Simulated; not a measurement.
**How Zr(0001) screens a field**

Wanted: the response of a Zr(0001) slab to a perpendicular field.

Main program and level: unnamed code; plane-wave DFT, r2SCAN, built-in PAW.

### 1. The structure

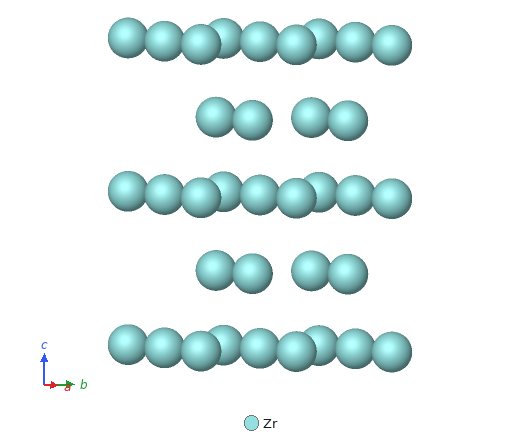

Start, viewed from the side, with the c axis up; zirconium light teal. 2×2×1 cells are drawn. Some periodic images of atoms are drawn too.

The cell holds 5 atoms: 5 Zr. Cell: a = 3.230 Å, b = 3.230 Å, c = 28.291 Å, α = 90.0°, β = 90.0°, γ = 60.0°. Vacuum lies along c.

Coordinates:

```cif
data_structure
_symmetry_space_group_name_H-M 'P 1'
_symmetry_Int_Tables_number 1
_cell_length_a 3.2300
_cell_length_b 3.2300
_cell_length_c 28.2908
_cell_angle_alpha 90.000
_cell_angle_beta 90.000
_cell_angle_gamma 60.000
_cell_volume 255.61
loop_
_atom_site_label
_atom_site_type_symbol
_atom_site_fract_x
_atom_site_fract_y
_atom_site_fract_z
_atom_site_occupancy
Zr1 Zr 0.00000 0.00000 0.31812 1
Zr2 Zr 0.66667 0.66667 0.40906 1
Zr3 Zr 0.00000 0.00000 0.50000 1
Zr4 Zr 0.66667 0.66667 0.59094 1
Zr5 Zr 0.00000 0.00000 0.68188 1
```

### 2. Atoms held, field 0

A sawtooth potential applies the field, turning back in the middle of the vacuum. With the dipole correction the typed value is the field outside the slab. The induced dipole is small, so the SCF threshold is tight.

Contents of input.yaml:

```yaml
crystal:
  lattice:
    - [3.23, 0.0, 0.0]
    - [1.615, 2.7972620542, 0.0]
    - [0.0, 0.0, 28.29078]
  atoms:
    - { symbol: Zr, position: [0.0, 0.0, 0.3181248449] }
    - { symbol: Zr, position: [0.6666666667, 0.6666666667, 0.4090624225] }
    - { symbol: Zr, position: [0.0, 0.0, 0.5] }
    - { symbol: Zr, position: [0.6666666667, 0.6666666667, 0.5909375775] }
    - { symbol: Zr, position: [0.0, 0.0, 0.6818751551] }
kpoints:
  mp_grid: { grid: [18, 18, 1] }
hamiltonian:
  xc: r2scan
scf:
  occupations: { method: fermi_dirac, width: 0.1 }
  convergence: { dr2_threshold: 1.0e-10 }
efield:
  axis: 3
  dipole_correction: true
  ramp_position: 0.97
  ramp_width: 0.06
  amplitude: 0
output:
  forces: true
  write_potential: true
  write_density: true
  volumetric_format: npy
```

Command:

```
$ dft run input.yaml --threads 4 --pin off --max-ram 6144MiB --backend cpu --events-out ev --progress --plain --runs-dir out
```

Numbers of over 12 decimals in the logs are rounded to 6 here.

The program printed:

```text
Engine: dft, aarch64-unknown-linux-gnu
Pseudopotentials: kind: paw
Pseudopotential: Zr, paw, valence charge 12, recommended cutoff 500 eV (meta_gga), Zr.paw
Functional definition: r2SCAN
  parameter k0 = 0.174
  parameter k1 = 0.065
  parameter a1 = 4.9479
  exchange = r2scan_x(k0 = k0, k1 = k1, a1 = a1)
  correlation = r2scan_c
Crystal: 5 atoms, lattice volume = 255.612 Å³
Basis set: ecut = 500 eV, 6433 PW (Γ), exchange–correlation on 96×96×864 points (64 copies of the dense FFT grid, shifted against one another)
Bands: 36, of which v1, the nominal top of the filled ones, is band 30 counted from 1 (29 counted from 0)
Symmetry: 6 space group operations
k-points: 37 of 324 (time reversal used)
Non-local potential: Zr, projectors of the file, l = 0: 3, l = 1: 2, l = 2: 2, l = 3: 2
PAW form: soft (Blöchl's): semilocal exchange-correlation on the pseudo side does not see the compensation charge
PAW frozen core: Zr, regenerated for the run's functional (the file was generated under x = pbe(κ = 0.804, μ = 0.219515), c = pbe(β = 0.066725))
PAW one-centre angular grid: Zr, 590 points (default); XC on 160 Gauss nodes
Initial density: superposition of atomic densities (neutral atoms: chi_scale 0, normalization atom), corrected by the library's trained network
Initial wavefunctions: pseudopotential atomic-orbital guess
Functional: x = r2scan, c = r2scan; τ floored in thin density (d = 2e-4 eV/Å³)
SCF iter   1: F=—  HF=-20973.041092 eV  |F-HF|=—  |Δ(HF+E_count)|=         —  Δρ=6.23e-3  dr2=1.05e0  dr2_τ=3.04e-2  ethr=1.77e-3  p=0.000 e·Å  D=1.19e-13 V/Å  ΔV_dip=-0.00 eV  dr2_dipole=1.95e-5  V_vac-E_F(+/−)=4.07/4.07 eV  ⟨swp⟩=8.1  Hψ=13214  notcnv=0
efield: sawtooth ramp at fractional position 0.9700 (set: `efield.ramp_position`, or a place that a band, a saddle search or an elastic batch's reference lends), width 0.0600; the density the first Hamiltonian is built on has a dipole p = 0.000 e·Å; the dipole correction subtracts the counter field D = 1.19e-13 V/Å, which shifts the + side's vacuum level by -0.00 eV against the − side's; the planar-averaged density in the ramp window peaks in size at 3.0e-5 e/Å³
automatic band count: the SCF goes on with 42 bands, as 36 were too few: the levels above may hold too much charge
preconditioner: auto → LDOS  [metal: Δε(μ)=0.015 eV  Ē_g=3.440 eV  σ=0.100 eV  W_gap=0.04  n_scr=18 (ndim 8)  ℏωp=10.4 eV  f_vac=0.478  D(μ)=7.51/eV (n_scr^D=50)  β→1.0]
SCF iter   2: F=—  HF=-20973.137340 eV  |F-HF|=—  |Δ(HF+E_count)|=   9.62e-2  Δρ=2.08e-3  dr2=9.10e-2  dr2_τ=6.85e-3  ethr=1.76e-3  p=-0.000 e·Å  D=-8.23e-6 V/Å  ΔV_dip=0.00 eV  dr2_dipole=2.74e-5  V_vac-E_F(+/−)=4.14/4.14 eV  ⟨swp⟩=2.0  Hψ=2140  notcnv=0
SCF iter   3: F=—  HF=-20973.143684 eV  |F-HF|=—  |Δ(HF+E_count)|=   6.34e-3  Δρ=6.85e-4  dr2=2.10e-3  dr2_τ=5.41e-5  ethr=1.52e-4  p=0.000 e·Å  D=1.52e-6 V/Å  ΔV_dip=-0.00 eV  dr2_dipole=1.30e-7  V_vac-E_F(+/−)=4.20/4.20 eV  ⟨swp⟩=1.4  Hψ=1696  notcnv=0
SCF iter   4: F=—  HF=-20973.144811 eV  |F-HF|=—  |Δ(HF+E_count)|=   1.13e-3  Δρ=2.98e-4  dr2=8.98e-4  dr2_τ=2.80e-5  ethr=3.50e-6  p=0.000 e·Å  D=2.97e-6 V/Å  ΔV_dip=-0.00 eV  dr2_dipole=5.56e-10  V_vac-E_F(+/−)=4.25/4.25 eV  ⟨swp⟩=2.1  Hψ=2536  notcnv=0
SCF iter   5: F=—  HF=-20973.144774 eV  |F-HF|=—  |Δ(HF+E_count)|=   3.68e-5  Δρ=8.43e-5  dr2=3.51e-5  dr2_τ=1.45e-6  ethr=1.50e-6  p=0.000 e·Å  D=2.05e-6 V/Å  ΔV_dip=-0.00 eV  dr2_dipole=1.09e-8  V_vac-E_F(+/−)=4.27/4.27 eV  ⟨swp⟩=2.4  Hψ=2392  notcnv=0
SCF iter   6: F=—  HF=-20973.144803 eV  |F-HF|=—  |Δ(HF+E_count)|=   2.95e-5  Δρ=3.91e-5  dr2=1.90e-5  dr2_τ=3.87e-7  ethr=5.84e-8  p=0.000 e·Å  D=4.60e-7 V/Å  ΔV_dip=-0.00 eV  dr2_dipole=1.54e-11  V_vac-E_F(+/−)=4.27/4.27 eV  ⟨swp⟩=2.6  Hψ=2678  notcnv=0
SCF iter   7: F=—  HF=-20973.144806 eV  |F-HF|=—  |Δ(HF+E_count)|=   2.86e-6  Δρ=1.45e-5  dr2=2.12e-6  dr2_τ=4.74e-8  ethr=3.16e-8  p=0.000 e·Å  D=2.10e-7 V/Å  ΔV_dip=-0.00 eV  dr2_dipole=2.86e-11  V_vac-E_F(+/−)=4.28/4.28 eV  ⟨swp⟩=2.1  Hψ=1924  notcnv=0
SCF iter   8: F=—  HF=-20973.145019 eV  |F-HF|=—  |Δ(HF+E_count)|=   2.12e-4  Δρ=6.42e-6  dr2=4.33e-7  dr2_τ=1.63e-8  ethr=3.53e-9  p=0.000 e·Å  D=3.66e-8 V/Å  ΔV_dip=-0.00 eV  dr2_dipole=2.37e-11  V_vac-E_F(+/−)=4.28/4.28 eV  ⟨swp⟩=2.3  Hψ=2265  notcnv=0
SCF iter   9: F=—  HF=-20973.145019 eV  |F-HF|=—  |Δ(HF+E_count)|=   4.24e-8  Δρ=2.27e-6  dr2=2.25e-8  dr2_τ=6.19e-10  ethr=7.22e-10  p=0.000 e·Å  D=1.44e-8 V/Å  ΔV_dip=-0.00 eV  dr2_dipole=1.04e-12  V_vac-E_F(+/−)=4.28/4.28 eV  ⟨swp⟩=2.3  Hψ=2124  notcnv=0
SCF iter  10: F=—  HF=-20973.145019 eV  |F-HF|=—  |Δ(HF+E_count)|=   2.28e-8  Δρ=6.56e-7  dr2=6.02e-9  dr2_τ=8.92e-11  ethr=3.75e-11  p=-0.000 e·Å  D=-1.45e-9 V/Å  ΔV_dip=0.00 eV  dr2_dipole=9.25e-13  V_vac-E_F(+/−)=4.28/4.28 eV  ⟨swp⟩=2.3  Hψ=2329  notcnv=0
SCF iter  11: F=—  HF=-20973.145019 eV  |F-HF|=—  |Δ(HF+E_count)|=   1.31e-9  Δρ=3.77e-7  dr2=1.10e-9  dr2_τ=6.21e-11  ethr=1.00e-11  p=0.000 e·Å  D=2.99e-9 V/Å  ΔV_dip=-0.00 eV  dr2_dipole=1.03e-12  V_vac-E_F(+/−)=4.28/4.28 eV  ⟨swp⟩=2.5  Hψ=2075  notcnv=0
SCF iter  12: F=-20973.145019 eV  HF=-20973.145019 eV  |F-HF|=0.00e0  |Δ(HF+E_count)|=  4.55e-10  Δρ=8.21e-8  dr2=4.90e-11  dr2_τ=2.83e-12  ethr=1.00e-12  p=-0.000 e·Å  D=-1.84e-9 V/Å  ΔV_dip=0.00 eV  dr2_dipole=1.20e-15  V_vac-E_F(+/−)=4.28/4.28 eV  ⟨swp⟩=6.8  Hψ=9429  notcnv=0
SCF 1 converged in 12 iterations: F = -20973.145019 eV  dr2 = 4.90e-11
  greatest PAW one-centre occupation: 0.989 electrons in one spin orbital (limit 2), on the Zr atom at site 4 (counted from 0), in its partial waves of l = 0
WARN: The output density's exchange-correlation potential varies sharply where the density is thin. Do not read a vacuum level from v_tot or v_xc, or from such a field of the output density. On a cell that repeats whose density bears no net charge and no dipole along the vacuum's axis use v_es (v_loc + v_h of the components); under efield.dipole_correction with no amplitude use v_es + v_field, which holds any externa [...]
SCF converged after 12 iterations
Free energy (F): -20973.145019 eV
Harris-Foulkes:  -20973.145019 eV  (|F-HF|=0.00e0)
Internal energy: -20972.906077 eV  (E = F + TS)
E sigma→0 (E₀):  -20973.025548 eV
Entropy (-TS):   -0.238941 eV (-47.788 meV/atom)
Fermi energy:    4.172272 eV
Dipole field:    D = -0.000000 V/Å  (p = -0.000000 e·Å, saw-weighted, corrected)
Work function:   Φ+ = 4.2831 eV   Φ− = 4.2831 eV
Levels:          The Fermi level and band energies are counted from a zero that moves with the ramp; work functions are not
--- Per-component energies (eV) ---
  E_band       = -1123.015248
  E_kinetic    = 1653.720518
  E_local      = -54763.054507  (includes V_loc(G=0)·N_el)
  E_nonlocal   = 401.376217
  E_hartree    = 26487.778648
  E_xc         = -772.446495
  E_vxc        = -1047.314594  (∫ρ·V_xc dr)
  E_paw        = -14855.317782  (= ΣΔE_a)
  E_vpaw       = -405.562388  (= ΣTr[D̂ρ^β])
  E_aug_tail   = 0.000046  (compensation charges beyond the density's cutoff)
  E_vtau       = 62.260785  (kinetic-family band-sum trace: ∫τ·v_τ [+ j·A + Jᵃ·Aᵃ] dr)
  E_efield     = 0.000000  (sawtooth field / dipole correction)
  E_vefield    = 0.000000  (∫n·V_field dr)
  E_ewald      = 20875.860987
  E_core_change = -0.823708  (= ΣΔE_core)
  E_smearing   = -0.238941  (= −TS)
  E_closure    = -0.000000  (closes the sum)
  Σ components = -20973.145019   (vs F -20973.145019, Δ=0.00e0)
--- Forces (eV/Å), atoms counted from 1 ---
  atom   1  Zr    -0.00000000     0.00000000     0.46007871
  atom   2  Zr     0.00000000    -0.00000000    -0.62798005
  atom   3  Zr    -0.00000000     0.00000000    -0.00000006
  atom   4  Zr    -0.00000000    -0.00000000     0.62798018
  atom   5  Zr     0.00000000     0.00000000    -0.46007878
  max |Σ_I F_I| component: 1.30e-9 eV/Å
--- Band table (eV; the first three rows and the last of 37) ---
  k-point 0: bands = [... 26 lower, 4.1310, 4.5503, 4.6702, 5.0411, 5.0919, 5.0919, 5.1022, 5.1022, ... 8 higher]
  k-point 1: bands = [... 26 lower, 4.1232, 4.4274, 4.6528, 4.8875, 4.9217, 5.0041, 5.0916, 5.1620, ... 8 higher]
  k-point 2: bands = [... 26 lower, 4.0211, 4.1962, 4.5110, 4.5829, 4.6601, 4.7897, 4.9410, 5.3545, ... 8 higher]
  k-point 36: bands = [... 26 lower, 2.9779, 3.3516, 3.3613, 4.0826, 4.2322, 4.2856, 4.2904, 4.3274, ... 8 higher]
```

Run time: 28 s. Hardware: 4 threads of Arm Neoverse V2, shared host; peak memory 1.2 GiB.

Reading the cycles: dr2 is the Hartree energy of the density residual (eV), the measure of convergence; HF is the Harris–Foulkes estimate of the energy, which meets the free energy F at convergence.

This step gave:

```yaml
energy_at_zero_smearing: -20973.0255 eV
work_function_upper_face: 4.283 eV
dipole_along_the_normal: -6.09e-8 e·Å
```

Running mean over 2.573 Å of the planar mean; the ramp of the sawtooth is left out. Table of electron's electrostatic potential energy less the Fermi level by z:

```csv
z (Å),electron's electrostatic potential energy less the Fermi level (eV)
4,4.28
6,4.01
8,-5.16
10,-8.35
12,-8.43
14,-8.41
16,-8.45
18,-8.32
20,-6.98
22,3.78
24,4.28
```

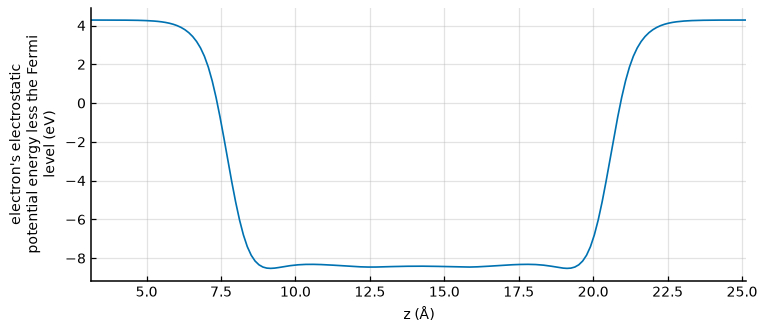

Electron's electrostatic potential energy less the Fermi level, plotted against z.

Force by atom:

```csv
atom,x (eV/Å),y (eV/Å),z (eV/Å),size
Zr1,0.000,0.000,0.460,0.460
Zr2,0.000,0.000,-0.628,0.628
Zr3,0.000,0.000,0.000,0.000
Zr4,0.000,0.000,0.628,0.628
Zr5,0.000,0.000,-0.460,0.460
```

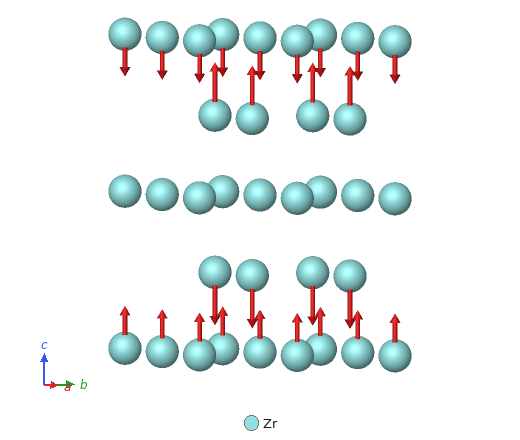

Force as arrows, the longest 0.628 eV/Å. 2×2×1 cells are drawn. Some periodic images of atoms are drawn too.

The work function of the upper face is 4.28 eV.

### 3. Single point, field 0.05 V/Å

Edit input.yaml of step 2 so:

```diff
@@ -23,3 +23,3 @@
   ramp_width: 0.06
-  amplitude: 0
+  amplitude: 0.05
 output:
```

The program printed:

```text
[...]
Crystal: 5 atoms, lattice volume = 255.612 Å³
Basis set: ecut = 500 eV, 6433 PW (Γ), exchange–correlation on 96×96×864 points (64 copies of the dense FFT grid, shifted against one another)
Bands: 36, of which v1, the nominal top of the filled ones, is band 30 counted from 1 (29 counted from 0)
Symmetry: 6 space group operations
k-points: 37 of 324 (time reversal used)
[...]
k-point 0: bands = [... 26 lower, 4.1320, 4.5501, 4.6700, 5.0409, 5.0917, 5.0917, 5.1019, 5.1019, ... 8 higher]
  k-point 1: bands = [... 26 lower, 4.1233, 4.4272, 4.6526, 4.8873, 4.9215, 5.0039, 5.0914, 5.1618, ... 8 higher]
  k-point 2: bands = [... 26 lower, 4.0209, 4.1959, 4.5108, 4.5826, 4.6599, 4.7895, 4.9407, 5.3542, ... 8 higher]
  k-point 36: bands = [... 26 lower, 2.9777, 3.3513, 3.3611, 4.0823, 4.2320, 4.2851, 4.2905, 4.3272, ... 8 higher]
[key lines of the parts left out:]
SCF converged after 13 iterations
Free energy (F): -20973.145972 eV
Fermi energy:    4.172038 eV
Dipole field:    D = 0.026986 V/Å  (p = 0.038121 e·Å, saw-weighted, corrected)
```

Elapsed: 28 s, on 4 threads; peak memory 1.1 GiB; 1.8 min of CPU time.

The dipole is 0.0381 e·Å.

### 4. Single point, field -0.05 V/Å

Edit input.yaml of step 3 so:

```diff
@@ -23,3 +23,3 @@
   ramp_width: 0.06
-  amplitude: 0.05
+  amplitude: -0.05
 output:
```

The program printed:

```text
[...]
Crystal: 5 atoms, lattice volume = 255.612 Å³
Basis set: ecut = 500 eV, 6433 PW (Γ), exchange–correlation on 96×96×864 points (64 copies of the dense FFT grid, shifted against one another)
Bands: 36, of which v1, the nominal top of the filled ones, is band 30 counted from 1 (29 counted from 0)
Symmetry: 6 space group operations
k-points: 37 of 324 (time reversal used)
[...]
k-point 0: bands = [... 26 lower, 4.1320, 4.5501, 4.6700, 5.0409, 5.0917, 5.0917, 5.1019, 5.1019, ... 8 higher]
  k-point 1: bands = [... 26 lower, 4.1233, 4.4272, 4.6526, 4.8873, 4.9215, 5.0039, 5.0914, 5.1618, ... 8 higher]
  k-point 2: bands = [... 26 lower, 4.0209, 4.1959, 4.5108, 4.5826, 4.6599, 4.7895, 4.9407, 5.3542, ... 8 higher]
  k-point 36: bands = [... 26 lower, 2.9777, 3.3513, 3.3611, 4.0823, 4.2320, 4.2851, 4.2905, 4.3272, ... 8 higher]
[key lines of the parts left out:]
SCF converged after 13 iterations
Free energy (F): -20973.145972 eV
Fermi energy:    4.172038 eV
Dipole field:    D = -0.026986 V/Å  (p = -0.038120 e·Å, saw-weighted, corrected)
```

Run time: 28 s. Hardware: 4 threads; peak memory 1.1 GiB; 1.8 min of CPU time.

The dipole is -0.0381 e·Å.

### 5. Single point, field 0.1 V/Å

Edit input.yaml of step 4 so:

```diff
@@ -23,3 +23,3 @@
   ramp_width: 0.06
-  amplitude: -0.05
+  amplitude: 0.1
 output:
```

The program printed:

```text
[...]
Crystal: 5 atoms, lattice volume = 255.612 Å³
Basis set: ecut = 500 eV, 6433 PW (Γ), exchange–correlation on 96×96×864 points (64 copies of the dense FFT grid, shifted against one another)
Bands: 36, of which v1, the nominal top of the filled ones, is band 30 counted from 1 (29 counted from 0)
Symmetry: 6 space group operations
k-points: 37 of 324 (time reversal used)
[...]
k-point 0: bands = [... 26 lower, 4.1349, 4.5494, 4.6695, 5.0403, 5.0910, 5.0910, 5.1012, 5.1012, ... 8 higher]
  k-point 1: bands = [... 26 lower, 4.1238, 4.4265, 4.6521, 4.8867, 4.9208, 5.0032, 5.0907, 5.1610, ... 8 higher]
  k-point 2: bands = [... 26 lower, 4.0201, 4.1950, 4.5103, 4.5819, 4.6592, 4.7888, 4.9400, 5.3535, ... 8 higher]
  k-point 36: bands = [... 26 lower, 2.9770, 3.3506, 3.3604, 4.0816, 4.2312, 4.2838, 4.2904, 4.3264, ... 8 higher]
[key lines of the parts left out:]
SCF converged after 14 iterations
Free energy (F): -20973.148831 eV
Fermi energy:    4.171337 eV
Dipole field:    D = 0.053973 V/Å  (p = 0.076242 e·Å, saw-weighted, corrected)
```

The job ended after 31 s (4 threads; peak memory 1.1 GiB).

The dipole is 0.0762 e·Å.

### 6. Atoms held, field -0.1 V/Å

Edit input.yaml of step 5 so:

```diff
@@ -23,3 +23,3 @@
   ramp_width: 0.06
-  amplitude: 0.1
+  amplitude: -0.1
 output:
```

The program printed:

```text
[...]
Crystal: 5 atoms, lattice volume = 255.612 Å³
Basis set: ecut = 500 eV, 6433 PW (Γ), exchange–correlation on 96×96×864 points (64 copies of the dense FFT grid, shifted against one another)
Bands: 36, of which v1, the nominal top of the filled ones, is band 30 counted from 1 (29 counted from 0)
Symmetry: 6 space group operations
k-points: 37 of 324 (time reversal used)
[...]
k-point 0: bands = [... 26 lower, 4.1349, 4.5494, 4.6695, 5.0403, 5.0910, 5.0910, 5.1012, 5.1012, ... 8 higher]
  k-point 1: bands = [... 26 lower, 4.1238, 4.4265, 4.6521, 4.8867, 4.9208, 5.0032, 5.0907, 5.1610, ... 8 higher]
  k-point 2: bands = [... 26 lower, 4.0201, 4.1950, 4.5103, 4.5819, 4.6592, 4.7888, 4.9400, 5.3535, ... 8 higher]
  k-point 36: bands = [... 26 lower, 2.9770, 3.3506, 3.3604, 4.0816, 4.2312, 4.2838, 4.2904, 4.3264, ... 8 higher]
[key lines of the parts left out:]
SCF converged after 14 iterations
Free energy (F): -20973.148831 eV
Fermi energy:    4.171337 eV
Dipole field:    D = -0.053973 V/Å  (p = -0.076242 e·Å, saw-weighted, corrected)
```

Elapsed: 31 s, on 4 threads; peak memory 1.1 GiB; 2.1 min of CPU time.

The dipole is -0.0762 e·Å.

### 7. Atoms held, field 0.2 V/Å

Edit input.yaml of step 6 so:

```diff
@@ -23,3 +23,3 @@
   ramp_width: 0.06
-  amplitude: -0.1
+  amplitude: 0.2
 output:
```

The program printed:

```text
[...]
Crystal: 5 atoms, lattice volume = 255.612 Å³
Basis set: ecut = 500 eV, 6433 PW (Γ), exchange–correlation on 96×96×864 points (64 copies of the dense FFT grid, shifted against one another)
Bands: 36, of which v1, the nominal top of the filled ones, is band 30 counted from 1 (29 counted from 0)
Symmetry: 6 space group operations
k-points: 37 of 324 (time reversal used)
[...]
k-point 0: bands = [... 26 lower, 4.1426, 4.5467, 4.6674, 5.0379, 5.0880, 5.0880, 5.0984, 5.0984, ... 8 higher]
  k-point 1: bands = [... 26 lower, 4.1252, 4.4238, 4.6501, 4.8842, 4.9179, 5.0004, 5.0878, 5.1581, ... 8 higher]
  k-point 2: bands = [... 26 lower, 4.0173, 4.1916, 4.5085, 4.5792, 4.6564, 4.7861, 4.9372, 5.3505, ... 8 higher]
  k-point 36: bands = [... 26 lower, 2.9741, 3.3477, 3.3575, 4.0787, 4.2284, 4.2792, 4.2895, 4.3236, ... 8 higher]
[key lines of the parts left out:]
SCF converged after 14 iterations
Free energy (F): -20973.160268 eV
Fermi energy:    4.168531 eV
Dipole field:    D = 0.107963 V/Å  (p = 0.152508 e·Å, saw-weighted, corrected)
```

Wall time 32 s (4 threads); peak memory 1.2 GiB.

The dipole is 0.153 e·Å.

### 8. Single point, field -0.2 V/Å

Edit input.yaml of step 7 so:

```diff
@@ -23,3 +23,3 @@
   ramp_width: 0.06
-  amplitude: 0.2
+  amplitude: -0.2
 output:
```

The program printed:

```text
[...]
Crystal: 5 atoms, lattice volume = 255.612 Å³
Basis set: ecut = 500 eV, 6433 PW (Γ), exchange–correlation on 96×96×864 points (64 copies of the dense FFT grid, shifted against one another)
Bands: 36, of which v1, the nominal top of the filled ones, is band 30 counted from 1 (29 counted from 0)
Symmetry: 6 space group operations
k-points: 37 of 324 (time reversal used)
[...]
k-point 0: bands = [... 26 lower, 4.1426, 4.5467, 4.6674, 5.0379, 5.0880, 5.0880, 5.0984, 5.0984, ... 8 higher]
  k-point 1: bands = [... 26 lower, 4.1252, 4.4238, 4.6501, 4.8843, 4.9179, 5.0004, 5.0878, 5.1581, ... 8 higher]
  k-point 2: bands = [... 26 lower, 4.0173, 4.1916, 4.5085, 4.5792, 4.6564, 4.7861, 4.9372, 5.3505, ... 8 higher]
  k-point 36: bands = [... 26 lower, 2.9741, 3.3477, 3.3575, 4.0787, 4.2284, 4.2792, 4.2895, 4.3236, ... 8 higher]
[key lines of the parts left out:]
SCF converged after 14 iterations
Free energy (F): -20973.160268 eV
Fermi energy:    4.168532 eV
Dipole field:    D = -0.107962 V/Å  (p = -0.152507 e·Å, saw-weighted, corrected)
```

Elapsed: 31 s, on 4 threads; peak memory 1.1 GiB.

The dipole is -0.153 e·Å.

(Part 1 of 2 ends here.)

[Logs are printed without paths, hosts, clocks, repeated set-up lines and the standing remarks that a program may print on its own settings, such as how far it seeks lower states.]

[Hosts, paths, dates, database ids (printed as entryN), source tags and the programs' standing remarks are cut or masked in the printed files.]

[Maps of the electrostatic potential energy from the program leave out the sawtooth potential of an applied field or a dipole correction, so their vacuum need not be flat; planar profiles and work functions include it.]
